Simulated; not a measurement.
**GeH₂Cl₂O: geometry relaxation**

The run: geometry relaxation of GeH₂Cl₂O. Method and program: r2SCAN/def2-SVP, RKS.

The geometry comes from this level: PBE0-D4/def2-TZVP. Figures and captions count atoms from 1; the log counts them from 0 in places.

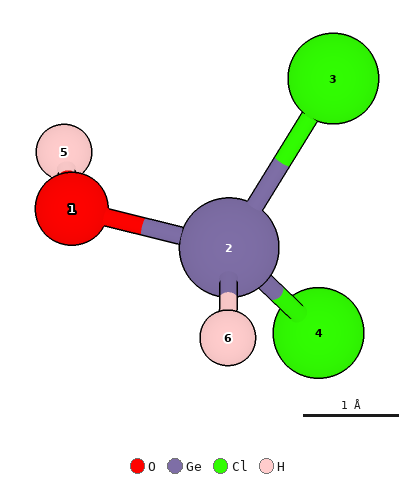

The structure as given in the input (ball-and-stick view, seen at a tilt; atoms are numbered from 1 in the order of the input). Sticks mark near contacts.

**Input file**
```yaml
crystal:
  periodic: [false, false, false]
  atoms:
    - symbol: O
      position_ang: [-0.161000, 1.291000, -0.614200]
    - symbol: Ge
      position_ang: [-0.065400, -0.148800, 0.378900]
    - symbol: Cl
      position_ang: [1.948500, -0.862600, 0.421700]
    - symbol: Cl
      position_ang: [-1.252400, -1.700600, -0.487400]
    - symbol: H
      position_ang: [0.126400, 1.152000, -1.521000]
    - symbol: H
      position_ang: [-0.554000, 0.204900, 1.775700]
basis:
  gaussian: {orbitals: def2-SVP}
hamiltonian: {xc: r2scan}
relax: {}
```

Run on 1 thread of Arm Neoverse V2, 24 GiB of memory available, shared host.

Launch command:
```bash
dft run molecule.yaml --threads 1 --pin off --max-ram 3480MiB --events-out events.jsonl --progress --plain --runs-dir runs
```

**What the program printed**
```
The last accepted step is kept in runs//last_step.txt (removed where the run ends without a failure and the disk answers)
Functional definition: r2SCAN
  name "r2SCAN"
  parameter k0 = 0.174
  parameter k1 = 0.065
  parameter a1 = 4.9479
  exchange = r2scan_x(k0 = k0, k1 = k1, a1 = a1)
  correlation = r2scan_c
1000 factors; their error is unknown
mean field evaluation 1: about -83622.1493 eV, gradient 5.4e1 eV
mean field evaluation 2: about -83590.6772 eV, gradient 1.3e2 eV
mean field evaluation 4: about -83626.8829 eV, gradient 8.0e0 eV
mean field evaluation 8: about -83626.9463 eV, gradient 8.7e-2 eV
mean field evaluation 16: about -83626.9463 eV, gradient 5.3e-6 eV
mean field -83626.94629750 eV, -3073.2335920529 hartree, gradient 5.3e-6 eV, S^2 0.000000; 0 other end points of the search recorded, 0 dependent functions left out
the calculation of the forces begins
reference -83626.94630482 eV, -3073.2335923220 hartree; 38, 38 occupied and 54, 54 virtual orbitals, 1000 factors
relax step   1: F+E_penalty+E_count = -83626.94629750 eV  Δ(F+E_penalty+E_count) = +0.000e0 eV  max|allowed force component| = 3.157e-1 eV/Å  Δτ_max = 0.0000 Å  (27 SCF iters, accepted)
these checks for a lower state are left out or cut short: starts, cluster_reference, orbital_swaps, neighbouring_geometries, increment
1000 factors; their error is unknown
mean field -83626.95232160 eV, -3073.2338134346 hartree, gradient 2.5e-5 eV, S^2 0.000000; 0 other end points of the search recorded, 0 dependent functions left out
the calculation of the forces begins
reference -83626.95232893 eV, -3073.2338137041 hartree; 38, 38 occupied and 54, 54 virtual orbitals, 1000 factors
relax step   2: F+E_penalty+E_count = -83626.95232160 eV  Δ(F+E_penalty+E_count) = -6.024e-3 eV  max|allowed force component| = 7.596e-2 eV/Å  Δτ_max = 0.0172 Å  (29 SCF iters, accepted)
these checks for a lower state are left out or cut short: starts, cluster_reference, orbital_swaps, neighbouring_geometries, increment
1000 factors; their error is unknown
mean field -83626.95252715 eV, -3073.2338209883 hartree, gradient 2.6e-5 eV, S^2 0.000000; 0 other end points of the search recorded, 0 dependent functions left out
the calculation of the forces begins
reference -83626.95253448 eV, -3073.2338212579 hartree; 38, 38 occupied and 54, 54 virtual orbitals, 1000 factors
relax step   3: F+E_penalty+E_count = -83626.95252715 eV  Δ(F+E_penalty+E_count) = -2.055e-4 eV  max|allowed force component| = 2.113e-2 eV/Å  Δτ_max = 0.0035 Å  (29 SCF iters, accepted)
these checks for a lower state are left out or cut short: starts, cluster_reference, orbital_swaps, neighbouring_geometries, increment
1000 factors; their error is unknown
mean field evaluation 32: about -83626.9525 eV, gradient 5.8e-2 eV
mean field -83626.95253909 eV, -3073.2338214272 hartree, gradient 5.3e-5 eV, S^2 0.000000; 0 other end points of the search recorded, 0 dependent functions left out
the calculation of the forces begins
reference -83626.95254642 eV, -3073.2338216967 hartree; 38, 38 occupied and 54, 54 virtual orbitals, 1000 factors
relax step   4: F+E_penalty+E_count = -83626.95253909 eV  Δ(F+E_penalty+E_count) = -1.194e-5 eV  max|allowed force component| = 1.149e-2 eV/Å  Δτ_max = 0.0006 Å  (20 SCF iters, accepted)
these checks for a lower state are left out or cut short: starts, cluster_reference, orbital_swaps, neighbouring_geometries, increment
1000 factors; their error is unknown
mean field -83626.95254874 eV, -3073.2338217819 hartree, gradient 9.4e-6 eV, S^2 0.000000; 0 other end points of the search recorded, 0 dependent functions left out
the calculation of the forces begins
reference -83626.95255608 eV, -3073.2338220514 hartree; 38, 38 occupied and 54, 54 virtual orbitals, 1000 factors
relax step   5: F+E_penalty+E_count = -83626.95254874 eV  Δ(F+E_penalty+E_count) = -9.653e-6 eV  max|allowed force component| = 2.813e-3 eV/Å  Δτ_max = 0.0023 Å  (23 SCF iters, accepted)
```

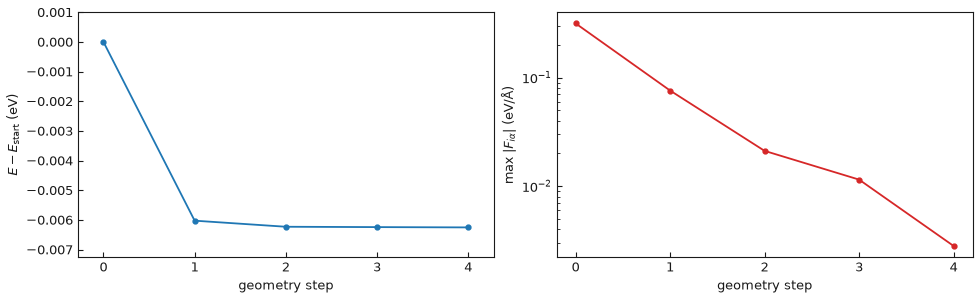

Progress of the relaxation, step by step (the first geometry is step 0 here and step 1 in the log).

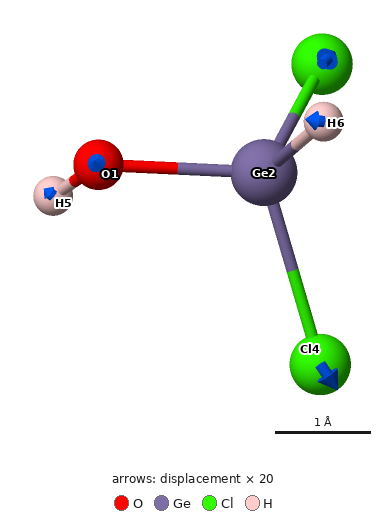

The starting structure with the displacements as blue arrows, magnified 20 times (ball-and-stick view, seen at a tilt). The two geometries are laid on each other by the best rigid fit. The largest move after the best rigid fit is that of Cl4, 0.017 Å. Largest moves by element: Cl 0.017 Å, H 0.010 Å, O 0.010 Å, Ge 0.001 Å. Among the contacts that change: Ge2–Cl3 2.137 → 2.153 Å, O1–H5 0.961 → 0.968 Å, O1–Ge2 1.752 → 1.756 Å. The energy falls by 0.006 eV in 4 geometry steps. The largest force component goes from 0.32 to 0.0028 eV/Å. (Atoms are counted from 1 in the order of the input.)

```
1000 factors; their error is unknown
mean field -83626.95254874 eV, -3073.2338217819 hartree, gradient 9.4e-6 eV, S^2 0.000000; 1 other end points of the search recorded, 0 dependent functions left out
the calculation of the forces begins
reference -83626.95255608 eV, -3073.2338220514 hartree; 38, 38 occupied and 54, 54 virtual orbitals, 1000 factors
Total energy: -83626.95255608 eV, -3073.2338220514 hartree
Atom 0 at    -0.165731     1.298124    -0.609779 Å, force     0.000716    -0.000416    -0.002146 eV/Å
Atom 1 at    -0.066202    -0.149489     0.379930 Å, force     0.000210    -0.002603     0.002813 eV/Å
Atom 2 at     1.961796    -0.870162     0.422960 Å, force    -0.000125     0.000517    -0.000910 eV/Å
Atom 3 at    -1.260433    -1.715219    -0.489728 Å, force     0.000180     0.000640    -0.000352 eV/Å
Atom 4 at     0.128201     1.158226    -1.521464 Å, force    -0.000485     0.000901     0.001259 eV/Å
Atom 5 at    -0.555531     0.214419     1.771780 Å, force    -0.000497     0.000962    -0.000664 eV/Å
Dipole moment:    -0.028035     0.150285    -0.041375 e Å
```

**Trajectory as extended XYZ (Å, eV, eV/Å), 5 frames, from step=1 to step=5**
```
6
Properties=species:S:1:pos:R:3:forces:R:3 step=1 energy=-83626.94630
O    -0.1610    1.2910   -0.6142   -0.1248   0.1896   0.2700
Ge   -0.0654   -0.1488    0.3789   -0.0922   0.1430   0.1905
Cl    1.9485   -0.8626    0.4217    0.2705  -0.0955   0.0106
Cl   -1.2524   -1.7006   -0.4874   -0.1616  -0.2080  -0.1111
H     0.1264    1.1520   -1.5210    0.1026  -0.0546  -0.3157
H    -0.5540    0.2049    1.7757    0.0056   0.0255  -0.0444
6
Properties=species:S:1:pos:R:3:forces:R:3 step=2 energy=-83626.95232
O    -0.1644    1.2954   -0.6086   -0.0243   0.0570   0.0354
Ge   -0.0644   -0.1517    0.3780   -0.0146  -0.0109   0.0573
Cl    1.9636   -0.8692    0.4258    0.0098  -0.0121  -0.0070
Cl   -1.2629   -1.7141   -0.4898    0.0017  -0.0150  -0.0086
H     0.1252    1.1601   -1.5206    0.0250  -0.0121  -0.0760
H    -0.5549    0.2154    1.7689    0.0024  -0.0069  -0.0012
6
Properties=species:S:1:pos:R:3:forces:R:3 step=3 energy=-83626.95253
O    -0.1647    1.2971   -0.6095   -0.0058   0.0211  -0.0007
Ge   -0.0659   -0.1497    0.3802    0.0040  -0.0167   0.0010
Cl    1.9619   -0.8714    0.4237   -0.0018   0.0017   0.0007
Cl   -1.2598   -1.7156   -0.4900    0.0002   0.0025   0.0020
H     0.1263    1.1601   -1.5224    0.0032  -0.0085  -0.0015
H    -0.5557    0.2154    1.7717    0.0002  -0.0002  -0.0014
6
Properties=species:S:1:pos:R:3:forces:R:3 step=4 energy=-83626.95254
O    -0.1652    1.2974   -0.6096   -0.0022   0.0115  -0.0018
Ge   -0.0658   -0.1498    0.3801    0.0015  -0.0078  -0.0004
Cl    1.9620   -0.8712    0.4237   -0.0010   0.0012  -0.0003
Cl   -1.2601   -1.7156   -0.4897    0.0003   0.0010   0.0006
H     0.1269    1.1599   -1.5222    0.0014  -0.0059   0.0019
H    -0.5556    0.2151    1.7714    0.0000   0.0001   0.0000
6
Properties=species:S:1:pos:R:3:forces:R:3 step=5 energy=-83626.95255
O    -0.1657    1.2981   -0.6098    0.0007  -0.0004  -0.0021
Ge   -0.0662   -0.1495    0.3799    0.0002  -0.0026   0.0028
Cl    1.9618   -0.8702    0.4230   -0.0001   0.0005  -0.0009
Cl   -1.2604   -1.7152   -0.4897    0.0002   0.0006  -0.0004
H     0.1282    1.1582   -1.5215   -0.0005   0.0009   0.0013
H    -0.5555    0.2144    1.7718   -0.0005   0.0010  -0.0007
```

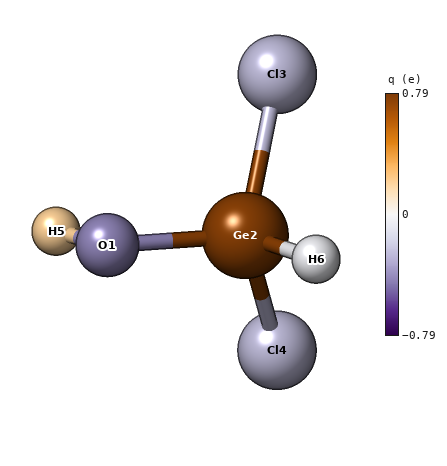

Mulliken charges, as the colour of each atom (ball-and-stick view, seen at a tilt; atoms are numbered from 1 in the order of the input). By element: O −0.41, Ge +0.75, Cl −0.25 and H −0.04 to +0.21 e.

**Key numbers**

| quantity | value |
| --- | --- |
| outcome | converged |
| total energy | −3073.233822 hartree |
| basis functions | 92 |
| largest force | 0.004 eV/Å |
| SCF solution under orbital rotations | stable |
| dipole moment | 0.76 D |
| wall time | 31 s |
| peak memory | 0.14 GiB |
